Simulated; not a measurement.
# PrBi3H: a trial structure relaxed, part 2 of 2

Where does this trial cell of PrBi3H go when cell and atoms are let free?

DFT PBE, scalar-relativistic, plane waves, PAW; 4f electrons in the core of a trivalent norm-conserving potential. The steps go on from the part before.

### 4 Full relaxation

The end of the coarse run is made exact in the group found at a tolerance of 0.06 Å and reduced to its primitive cell.

input.yaml reads:

```yaml
crystal:
  lattice:
    - [5.0473825532, 0.0, 0.0]
    - [0.0, 5.0473825532, 0.0]
    - [0.0, 0.0, 5.0473825532]
  atoms:
    - { symbol: Pr, position: [0.5, 0.5, 0.5] }
    - { symbol: Bi, position: [0.5, 0.0, 0.0] }
    - { symbol: Bi, position: [0.0, 0.5, 0.0] }
    - { symbol: Bi, position: [0.0, 0.0, 0.5] }
    - { symbol: H, position: [0.0, 0.0, 0.0] }
basis:
  ecutwfc: 660
kpoints:
  mp_grid: { grid: [8, 8, 8] }
hamiltonian:
  xc: pbe
  pseudopotentials:
    kind: paw
    paw: { Pr: "pseudopotentials/pbe/nc/lanthanide_3plus/Pr.nc.paw" }
scf:
  occupations: { method: gaussian, width: 0.1 }
output:
  forces: true
  stress: true
  eigenvalues: true
  write_density: true
  write_potential: true
  elf: true
  volumetric_format: npy
relax:
  adjacent_minimum: "off"
  f_tol: 0.01
  max_steps: 80
  cell: { stress_tol: 0.05 }
```

Launch:

```sh
dft run input.yaml --threads 1 --pin off --max-ram 2560MiB --backend cpu --events-out ev --progress --plain --runs-dir out
```

The program printed:

```text
Warning: RAYON_NUM_THREADS=1 ignored (pool sized by the plan → 1); use --threads N
Pr: read from a norm-conserving record beside PAW files; such a site has no one-centre terms, and under a hybrid no exact exchange with its core (scaled_semilocal), whatever hamiltonian.pseudopotentials.frozen_core_exchange says
Engine: dft, aarch64-unknown-linux-gnu
Pseudopotentials: kind: paw
Pseudopotential: Pr, nc, valence charge 11, recommended cutoff 653.07327 eV (normal), <dir>
Pseudopotential: Bi, paw, valence charge 15, recommended cutoff 420 eV (normal), Bi.paw
Pseudopotential: H, paw, valence charge 1, recommended cutoff 420 eV (normal), H.paw
Functional definition: PBE
  parameter kappa = 0.804
  parameter beta = 0.06672455060314922
  exchange = pbe_x(kappa = kappa, mu = beta*pi^2/3)
  correlation = pbe_c(beta = beta)
Crystal: 5 atoms, lattice volume = 128.587 Å³
Basis set: ecut = 660 eV, 4945 PW (Γ), exchange–correlation on 90×90×90 points (8 copies of the dense FFT grid, shifted against one another)
Bands: 35, of which v1, the nominal top of the filled ones, is band 29 counted from 1 (28 counted from 0)
Symmetry: 48 space group operations
Space group: Pm-3m (ITA 221), of the structure as read, at distance tolerance 5.0e-5 Å
k-points: 35 of 512
Non-local potential: Pr, projectors of the file, l = 0: 2, l = 1: 2, l = 2: 2, l = 3: 1
Non-local potential: Bi, projectors of the file, l = 0: 2, l = 1: 2, l = 2: 2, l = 3: 2
Non-local potential: H, projectors of the file, l = 0: 2, l = 1: 1
PAW form: soft (Blöchl's): semilocal exchange-correlation on the pseudo side does not see the compensation charge
PAW one-centre angular grid: Bi, 590 points (default); XC on 64 Gauss nodes
PAW one-centre angular grid: H, 110 points (default); XC on 64 Gauss nodes
Initial density: superposition of atomic densities (chi_scale 0.1, normalization cell, long waves kept (reshape's long-wave potential 0.00 eV rms))
Initial wavefunctions: pseudopotential atomic-orbital guess
Functional: x = pbe(κ = 0.804, μ = 0.2195149727645171), c = pbe(β = 0.06672455060314922)
SCF iter   1: F=—  HF=-38210.743756 eV  |F-HF|=—  |Δ(HF+E_count)|=         —  Δρ=4.32e-2  dr2=9.53e0  ethr=3.10e-3  ⟨swp⟩=6.7  Hψ=5502  notcnv=0
preconditioner: auto → Kerker (q_TF=auto, 2.382 Å⁻¹)  [metal: Δε(μ)=0.047 eV  Ē_g=17.207 eV  σ=0.100 eV  W_gap=0.26  n_scr=26 (ndim 8)  ℏωp=24.3 eV  f_vac=0.000  D(μ)=3.09/eV (n_scr^D=18)]
SCF iter   2: F=—  HF=-38209.166312 eV  |F-HF|=—  |Δ(HF+E_count)|=    1.58e0  Δρ=1.91e-2  dr2=1.81e0  ethr=3.10e-3  ⟨swp⟩=3.6  Hψ=2288  notcnv=0  defer=35
SCF iter   3: F=—  HF=-38208.747948 eV  |F-HF|=—  |Δ(HF+E_count)|=   4.18e-1  Δρ=4.47e-3  dr2=9.12e-2  ethr=3.10e-3  ⟨swp⟩=2.7  Hψ=1746  notcnv=0  defer=36
SCF iter   4: F=—  HF=-38208.722895 eV  |F-HF|=—  |Δ(HF+E_count)|=   2.51e-2  Δρ=8.76e-4  dr2=1.74e-3  ethr=1.60e-4  ⟨swp⟩=2.4  Hψ=1881  notcnv=0  defer=36
SCF iter   5: F=—  HF=-38208.722632 eV  |F-HF|=—  |Δ(HF+E_count)|=   2.62e-4  Δρ=2.63e-4  dr2=1.58e-4  ethr=3.06e-6  ⟨swp⟩=2.3  Hψ=1729  notcnv=0  defer=35
SCF iter   6: F=—  HF=-38208.722598 eV  |F-HF|=—  |Δ(HF+E_count)|=   3.45e-5  Δρ=5.55e-5  dr2=3.79e-6  ethr=2.78e-7  ⟨swp⟩=2.0  Hψ=1942  notcnv=0  defer=35
SCF iter   7: F=—  HF=-38208.722585 eV  |F-HF|=—  |Δ(HF+E_count)|=   1.29e-5  Δρ=1.71e-5  dr2=6.97e-7  ethr=6.65e-9  ⟨swp⟩=2.0  Hψ=2182  notcnv=0  defer=34
SCF iter   8: F=-38208.722585 eV  HF=-38208.722585 eV  |F-HF|=7.41e-9  |Δ(HF+E_count)|=   2.47e-8  Δρ=4.74e-6  dr2=3.84e-8  ethr=1.75e-10  ⟨swp⟩=14.2  Hψ=10151  notcnv=0
SCF 1 converged in 8 iterations: F = -38208.722585 eV  dr2 = 3.84e-8
relax step   1: F+E_penalty+E_count = -38208.72258497 eV  Δ(F+E_penalty+E_count) = +0.000e0 eV  max|allowed force component| = 2.022e-28 eV/Å  Δτ_max = 0.0000 Å  P = -0.177 GPa  Ω = 128.587 Å³  (8 SCF iters, dr2 threshold 1.00e-7 eV, accepted)
Crystal: 5 atoms, lattice volume = 127.813 Å³
Initial density: handed on by an earlier stage of this run
Initial wavefunctions: those handed on with the density
iter 1 solved again at ethr=7.84e-7 eV; its pass at ethr=3.10e-3 eV (dr2=4.47e-4 eV) is discarded
SCF iter   1: F=—  HF=-38208.722818 eV  |F-HF|=—  |Δ(HF+E_count)|=         —  Δρ=3.02e-4  dr2=4.78e-4  ethr=7.84e-7  ⟨swp⟩=3.0  Hψ=6430  notcnv=0
preconditioner: auto → Kerker (q_TF=auto, 2.385 Å⁻¹)  [metal: Δε(μ)=0.019 eV  Ē_g=18.213 eV  σ=0.100 eV  W_gap=0.11  n_scr=26 (ndim 8)  ℏωp=24.4 eV  f_vac=0.000  D(μ)=2.66/eV (n_scr^D=18)]
SCF iter   2: F=—  HF=-38208.722737 eV  |F-HF|=—  |Δ(HF+E_count)|=   8.18e-5  Δρ=1.75e-4  dr2=1.67e-4  ethr=7.84e-7  ⟨swp⟩=1.7  Hψ=1279  notcnv=0
SCF iter   3: F=—  HF=-38208.722695 eV  |F-HF|=—  |Δ(HF+E_count)|=   4.16e-5  Δρ=2.50e-5  dr2=2.01e-6  ethr=2.92e-7  ⟨swp⟩=2.0  Hψ=1408  notcnv=0
SCF iter   4: F=—  HF=-38208.722640 eV  |F-HF|=—  |Δ(HF+E_count)|=   5.55e-5  Δρ=8.57e-6  dr2=1.25e-7  ethr=3.53e-9  ⟨swp⟩=2.0  Hψ=1529  notcnv=0
SCF iter   5: F=-38208.722640 eV  HF=-38208.722640 eV  |F-HF|=8.37e-10  |Δ(HF+E_count)|=   2.31e-9  Δρ=1.64e-6  dr2=4.71e-9  ethr=1.38e-10  ⟨swp⟩=10.1  Hψ=8572  notcnv=0
SCF 2 converged in 5 iterations: F = -38208.722640 eV  dr2 = 4.71e-9
relax step   2: F+E_penalty+E_count = -38208.72263960 eV  Δ(F+E_penalty+E_count) = -5.463e-5 eV  max|allowed force component| = 3.640e-29 eV/Å  Δτ_max = 0.0000 Å  P = +0.160 GPa  Ω = 127.813 Å³  energy of the carried Pulay correction = +9.022e-6 eV  (5 SCF iters, dr2 threshold 7.87e-8 eV, accepted)
Crystal: 5 atoms, lattice volume = 128.179 Å³
iter 1 solved again at ethr=1.74e-7 eV; its pass at ethr=3.10e-3 eV (dr2=9.90e-5 eV) is discarded
SCF iter   1: F=—  HF=-38208.722908 eV  |F-HF|=—  |Δ(HF+E_count)|=         —  Δρ=1.43e-4  dr2=1.07e-4  ethr=1.74e-7  ⟨swp⟩=3.0  Hψ=6507  notcnv=0
preconditioner: auto → Kerker (q_TF=auto, 2.384 Å⁻¹)  [metal: Δε(μ)=0.026 eV  Ē_g=18.216 eV  σ=0.100 eV  W_gap=0.15  n_scr=26 (ndim 8)  ℏωp=24.3 eV  f_vac=0.000  D(μ)=2.62/eV (n_scr^D=18)]
SCF iter   2: F=—  HF=-38208.722892 eV  |F-HF|=—  |Δ(HF+E_count)|=   1.58e-5  Δρ=8.33e-5  dr2=3.76e-5  ethr=1.74e-7  ⟨swp⟩=1.7  Hψ=1283  notcnv=0
SCF iter   3: F=—  HF=-38208.722817 eV  |F-HF|=—  |Δ(HF+E_count)|=   7.45e-5  Δρ=1.17e-5  dr2=4.18e-7  ethr=6.59e-8  ⟨swp⟩=2.0  Hψ=1407  notcnv=0
SCF iter   4: F=-38208.722817 eV  HF=-38208.722817 eV  |F-HF|=6.78e-9  |Δ(HF+E_count)|=   4.25e-8  Δρ=4.04e-6  dr2=2.81e-8  ethr=1.13e-10  ⟨swp⟩=11.3  Hψ=9559  notcnv=0
SCF 3 converged in 4 iterations: F = -38208.722817 eV  dr2 = 2.81e-8
relax step   3: F+E_penalty+E_count = -38208.72281727 eV  Δ(F+E_penalty+E_count) = -1.777e-4 eV  max|allowed force component| = 1.525e-28 eV/Å  Δτ_max = 0.0000 Å  P = -0.001 GPa  Ω = 128.179 Å³  energy of the carried Pulay correction = +4.747e-6 eV  (4 SCF iters, dr2 threshold 6.42e-8 eV, accepted)
Initial wavefunctions: pseudopotential atomic-orbital guess (no wavefunctions were taken with the density)
iter 1 solved again at ethr=9.87e-8 eV; its pass at ethr=3.10e-3 eV (dr2=5.63e-5 eV) is discarded
SCF iter   1: F=—  HF=-38208.722885 eV  |F-HF|=—  |Δ(HF+E_count)|=         —  Δρ=4.43e-6  dr2=3.00e-8  ethr=9.87e-8  ⟨swp⟩=3.7  Hψ=8988  notcnv=0
preconditioner: auto → Kerker (q_TF=auto, 2.384 Å⁻¹)  [metal: Δε(μ)=0.024 eV  Ē_g=18.212 eV  σ=0.100 eV  W_gap=0.14  n_scr=26 (ndim 8)  ℏωp=24.3 eV  f_vac=0.000  D(μ)=2.63/eV (n_scr^D=18)]
SCF iter   2: F=—  HF=-38208.722812 eV  |F-HF|=—  |Δ(HF+E_count)|=   7.28e-5  Δρ=2.81e-6  dr2=1.46e-8  ethr=5.27e-11  ⟨swp⟩=3.2  Hψ=2986  notcnv=0
SCF iter   3: F=—  HF=-38208.722812 eV  |F-HF|=—  |Δ(HF+E_count)|=  5.60e-10  Δρ=1.27e-6  dr2=3.48e-9  ethr=2.56e-11  ⟨swp⟩=2.5  Hψ=2184  notcnv=0
SCF iter   4: F=—  HF=-38208.722812 eV  |F-HF|=—  |Δ(HF+E_count)|=  1.60e-10  Δρ=6.70e-7  dr2=5.90e-10  ethr=6.10e-12  ⟨swp⟩=2.3  Hψ=1704  notcnv=0
SCF iter   5: F=-38208.722812 eV  HF=-38208.722812 eV  |F-HF|=7.28e-12  |Δ(HF+E_count)|=  2.04e-10  Δρ=1.15e-7  dr2=1.33e-11  ethr=1.00e-12  ⟨swp⟩=5.5  Hψ=7422  notcnv=0
SCF 4 converged in 5 iterations: F = -38208.722812 eV  dr2 = 1.33e-11
relax step   4: F+E_penalty+E_count = -38208.72281217 eV  Δ(F+E_penalty+E_count) = +5.101e-6 eV  max|allowed force component| = 4.149e-29 eV/Å  Δτ_max = 0.0000 Å  P = -0.001 GPa  Ω = 128.179 Å³  stress off target by 7.75e-4 GPa  SCF on the basis re-selected at this cell (its energy is not comparable with the rows above)  (5 SCF iters)
basis re-selected at this cell: Δ(F+E_penalty+E_count) = +5.101e-6 eV, ΔP = +0.000 GPa vs the last step (what re-selecting the basis moved, of the pressure what is left beyond the Pulay correction that the steps carried, after the strain that the cell walked since its last selection, with what the two solves' SCF thresholds leave and, on support functions, any second-order correction that the steps lacked; it is no measure of the basis error at this ecutwfc). This SCF's stress stands 7.75e-4 GPa from its target on what of the cell is left free (relax.cell.stress_tol is 5.00e-2 GPa) and its largest allowed force component is 4.15e-29 eV/Å (relax.f_tol is 1.00e-2 eV/Å): within both
SCF converged after 5 iterations
Free energy (F): -38208.722812 eV
Harris-Foulkes:  -38208.722812 eV  (|F-HF|=7.28e-12)
Internal energy: -38208.709655 eV  (E = F + TS)
E sigma→0 (E₀):  -38208.716234 eV
Entropy (-TS):   -0.013157 eV (-2.631 meV/atom)
Fermi energy:    12.153605 eV
--- Per-component energies (eV) ---
  E_band       = -293.845738
  E_kinetic    = 1153.145111
  E_local      = -4697.829526  (includes V_loc(G=0)·N_el)
  E_nonlocal   = 1742.015603
  E_hartree    = 1493.419375
  E_xc         = -696.497776
  E_vxc        = -619.427016  (∫ρ·V_xc dr)
  E_paw        = -31989.908561  (= ΣΔE_a)
  E_vpaw       = -858.588370  (= ΣTr[D̂ρ^β])
  E_aug_tail   = -0.000093  (compensation charges beyond the density's cutoff)
  E_ewald      = -5213.053788
  E_smearing   = -0.013157  (= −TS)
  E_closure    = 0.000000  (closes the sum)
  Σ components = -38208.722812   (vs F -38208.722812, Δ=0.00e0)
--- Forces (eV/Å), atoms counted from 1 ---
  atom   1  Pr     0.00000000     0.00000000    -0.00000000
  atom   2  Bi    -0.00000000     0.00000000    -0.00000000
  atom   3  Bi     0.00000000    -0.00000000    -0.00000000
  atom   4  Bi    -0.00000000    -0.00000000     0.00000000
  atom   5  H     -0.00000000    -0.00000000     0.00000000
  max |Σ_I F_I| component: 4.50e-29 eV/Å
--- Stress (GPa, compression-positive) ---
       -0.000775       0.000000       0.000000
        0.000000      -0.000775       0.000000
        0.000000       0.000000      -0.000775
  P = ⅓ Tr σ = -0.0008 GPa (-0.008 kbar)
--- Band table (eV; the first three rows and the last of 35) ---
  k-point 0: bands = ["-25.2670", "-11.0744", "-11.0377", "-11.0377", "-11.0377", "-10.9461", "-10.9461", "-10.8657", "-10.8657", "-10.8478", "-10.8478", "-10.8478", "-10.8451", "-10.8451", "-10.8451", "-10.7593", "-7.1748", "-7.1748", "-7.1748", "-1.1124", "2.2471", "2.2471", "8.2362", "8.2362", "8.2362", "9.1460", "12.1400", "12.1400", "12.1400", "12.5637", "12.5637", "12.9384", "12.9384", "12.9384", "14.3583"]
  k-point 1: bands = ["-25.2668", "-11.0702", "-11.0372", "-11.0308", "-11.0308", "-10.9500", "-10.9460", "-10.8654", "-10.8621", "-10.8553", "-10.8553", "-10.8478", "-10.8459", "-10.8459", "-10.8456", "-10.7627", "-7.1823", "-7.1720", "-7.1720", "-1.0254", "2.0797", "2.2652", "8.0041", "8.2739", "8.2739", "9.6480", "11.1874", "11.6485", "11.6485", "12.6206", "12.9549", "13.5230", "13.6060", "13.6060", "13.6909"]
  k-point 2: bands = ["-25.2665", "-11.0586", "-11.0359", "-11.0111", "-11.0111", "-10.9607", "-10.9456", "-10.8768", "-10.8768", "-10.8646", "-10.8519", "-10.8479", "-10.8479", "-10.8478", "-10.8468", "-10.7721", "-7.2003", "-7.1652", "-7.1652", "-0.7764", "1.6434", "2.3103", "7.8867", "8.3657", "8.3657", "10.1882", "10.3079", "11.1275", "11.1275", "12.6469", "12.9961", "13.4425", "13.5267", "13.5267", "14.7977"]
  k-point 34: bands = ["-25.2648", "-11.0137", "-11.0137", "-11.0137", "-10.9519", "-10.9519", "-10.9519", "-10.9363", "-10.9363", "-10.9363", "-10.8903", "-10.8268", "-10.8268", "-10.7936", "-10.7936", "-10.7936", "-7.2026", "-7.2026", "-7.2026", "1.1374", "1.1374", "1.1374", "4.5230", "8.1528", "8.1528", "8.1528", "13.0690", "13.9461", "13.9461", "13.9461", "13.9864", "13.9864", "14.4011", "15.0271", "15.0271"]
--- Relaxed structure (3 steps of the walk, 3 accepted, 1 SCFs on fresh bases) ---
  F+E_penalty+E_count = -38208.72281217 eV   max|allowed force component| = 4.149e-29 eV/Å   (the final SCF, on the basis selected at the relaxed cell)
  cell:  # Å, volume = 128.1794 Å³
    - [5.042037805980388, -5.135813185032629e-34, 0.0]
    - [-1.2839532962581572e-34, 5.042037805980388, 3.209883240645393e-35]
    - [-6.419766481290786e-35, 3.209883240645393e-35, 5.042037805980388]
  atoms:
    - { symbol: Pr, position: [0.49999999999999994, 0.49999999999999994, 0.49999999999999994] }
    - { symbol: Bi, position: [0.49999999999999994, -2.0111920666962032e-35, -1.1924063638162696e-36] }
    - { symbol: Bi, position: [2.941269030200794e-35, 0.49999999999999994, -1.987343939490188e-36] }
    - { symbol: Bi, position: [2.3053189695783713e-35, -1.295748248510437e-35, 0.49999999999999994] }
    - { symbol: H, position: [-1.0652163515313152e-34, 5.659955539461718e-35, 4.769625454709821e-36] }
```

It took 68 s on 1 thread of Arm Neoverse V2, shared host; peak memory 0.55 GiB.

Step by step:

```
step  E - E(step 1) (eV/cell)  largest force component (eV/Å)  pressure (GPa)  volume (Å³)
   1                   0.0000                          0.0000           -0.18       128.59
   2                  -0.0001                          0.0000            0.16       127.81
   3                  -0.0002                          0.0000            0.00       128.18
   4                  -0.0002                          0.0000            0.00       128.18
```

Step 1 is the start. Step 4 repeats the geometry before it on a plane-wave basis chosen anew for that cell, so its energy need not be comparable with the rows above.

|  | before | after | change |
| --- | --- | --- | --- |
| a (Å) | 5.047 | 5.042 | -0.1 % |
| b (Å) | 5.047 | 5.042 | -0.1 % |
| c (Å) | 5.047 | 5.042 | -0.1 % |
| volume (Å³/atom) | 25.72 | 25.64 | -0.3 % |
| shortest distance (Å) | 2.524 | 2.521 | -0.1 % |
| space group (0.01 Å) | Pm-3m | Pm-3m | same |

The run keeps the 48 symmetry operations of the start, so it could not have lowered the symmetry.

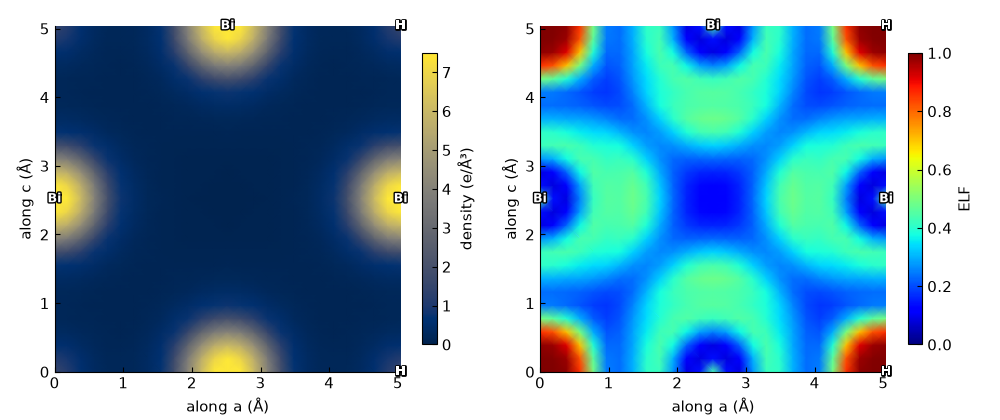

Density (left) and ELF (right) in a lattice plane of the grid's cell (edges 5.04 and 5.04 Å, at 0.000 of the third edge), which holds Bi and H. Only atoms in the plane are labelled. Both are smooth fields of the valence electrons: close to the nuclei they are not physical.

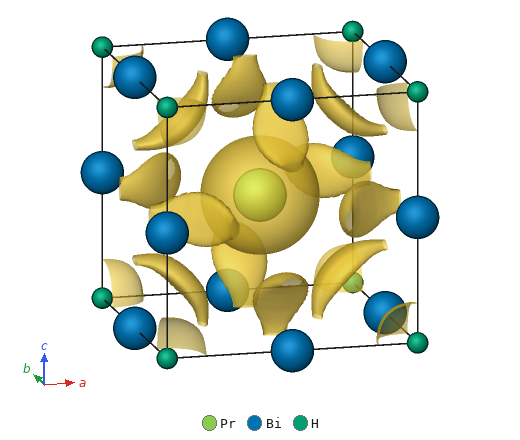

Surface of ELF = 0.47, drawn in one cell.

Outside the cores ELF peaks at 1.00 at H; 0.53 beside Bi, off the lines to its neighbours, 1.4 Å from Bi.

### 5 Changing settings: dispersion d3bj, ecutwfc left out

Edit input.yaml of step 4 so:

```diff
@@ -11,4 +11,2 @@
     - { symbol: H, position: [0.0, 0.0, 0.0] }
-basis:
-  ecutwfc: 660
 kpoints:
@@ -20,2 +18,3 @@
     paw: { Pr: "pseudopotentials/pbe/nc/lanthanide_3plus/Pr.nc.paw" }
+  dispersion: d3bj
 scf:
@@ -24,8 +23,4 @@
   forces: true
+  eigenvalues: true
   stress: true
-  eigenvalues: true
-  write_density: true
-  write_potential: true
-  elf: true
-  volumetric_format: npy
 relax:
```

Launch:

```sh
dft run input.yaml --threads 1 --pin off --max-ram 2560MiB --backend cpu --events-out ev --progress --plain --runs-dir out
```

The program printed, cut to the lines that bear on the results:

```text
Warning: RAYON_NUM_THREADS=1 ignored (pool sized by the plan → 1); use --threads N
Pr: read from a norm-conserving record beside PAW files; such a site has no one-centre terms, and under a hybrid no exact exchange with its core (scaled_semilocal), whatever hamiltonian.pseudopotentials.frozen_core_exchange says
[...]
[... 5 set-up lines as earlier in the session ...]
[...]
Crystal: 5 atoms, lattice volume = 128.587 Å³
Basis set: ecut = 653.07327 eV, 4945 PW (Γ), exchange–correlation on 90×90×90 points (8 copies of the dense FFT grid, shifted against one another)
[...]
        0.000000      -0.015112      -0.000000
       -0.000000      -0.000000      -0.015112
  P = ⅓ Tr σ = -0.0151 GPa (-0.151 kbar)
--- Band table (eV; the first three rows and the last of 35) ---
[...]
--- Relaxed structure (4 steps of the walk, 4 accepted, 1 SCFs on fresh bases) ---
  F+E_penalty+E_count = -38210.80403392 eV   max|allowed force component| = 2.184e-29 eV/Å   (the final SCF, on the basis selected at the relaxed cell)
  cell:  # Å, volume = 122.5748 Å³
    - [4.967452185244821, 1.380249793477519e-33, 5.135813185032629e-34]
    - [3.5308715647099323e-34, 4.967452185244821, -3.851859888774472e-34]
    - [6.419766481290786e-34, -1.2839532962581572e-34, 4.967452185244821]
  atoms:
    - { symbol: Pr, position: [0.5, 0.5, 0.5] }
    - { symbol: Bi, position: [0.5, -1.2941583733466252e-34, -4.451650424286632e-35] }
    - { symbol: Bi, position: [-7.377020703191394e-35, 0.5, -4.451650424277379e-35] }
    - { symbol: Bi, position: [-8.648920824422071e-35, -2.9253702787978464e-35, 0.5] }
    - { symbol: H, position: [-3.2815023127878816e-34, -1.2941583733526981e-34, 6.359500606117579e-35] }
```

It took 78 s on 1 thread of Arm Neoverse V2, shared host; peak memory 0.54 GiB.

| run | ending | energy change | pressure (GPa) | gap (eV) | force (eV/Å) | cycles | time |
| --- | --- | --- | --- | --- | --- | --- | --- |
| step 4 | converged | 0 | 0.0 | 0.00 | 0.00 | - | 68 s |
| variant | converged | -416.2 meV/atom (offset of the dispersion model) | 0.0 | 0.00 | 0.00 | - | 78 s |

Changing the dispersion term and cutoff moves the energy by -416.2 meV/atom, and the final volume goes from 128.18 to 122.57 Å³.

### 6 Summary of results

This closing draws on all 2 parts. Changes of volume or cell count from the first structure of part 1.

```
                                                              quantity                                                                      value
                                symmetry at the end (tolerance 0.05 Å)                                                space group Pm-3m (No. 221)
                                                     conventional cell  a = 5.042 Å, b = 5.042 Å, c = 5.042 Å, α = 90.00°, β = 90.00°, γ = 90.00°
                                                                volume                                                              25.64 Å³/atom
energy over the elements (uncorrected; H, N, O, F and Cl as molecules)                                                              -0.13 eV/atom
                                                       gap on the mesh                                                               none (metal)
```

In words: The space group Pm-3m (No. 221) is kept, and the volume per atom shrinks by 4.3 % from the first guess. A negative formation energy is needed for stability but isn't enough; other structures and compounds were not set against it here. No finished test with a distortion of lower symmetry is shown, so the end may be a saddle point. The runs treat Bi, Pr without spin-orbit coupling. The lanthanide's 4f electrons sit in the core of its potential, so it is trivalent by construction and shows no f bands or moments.
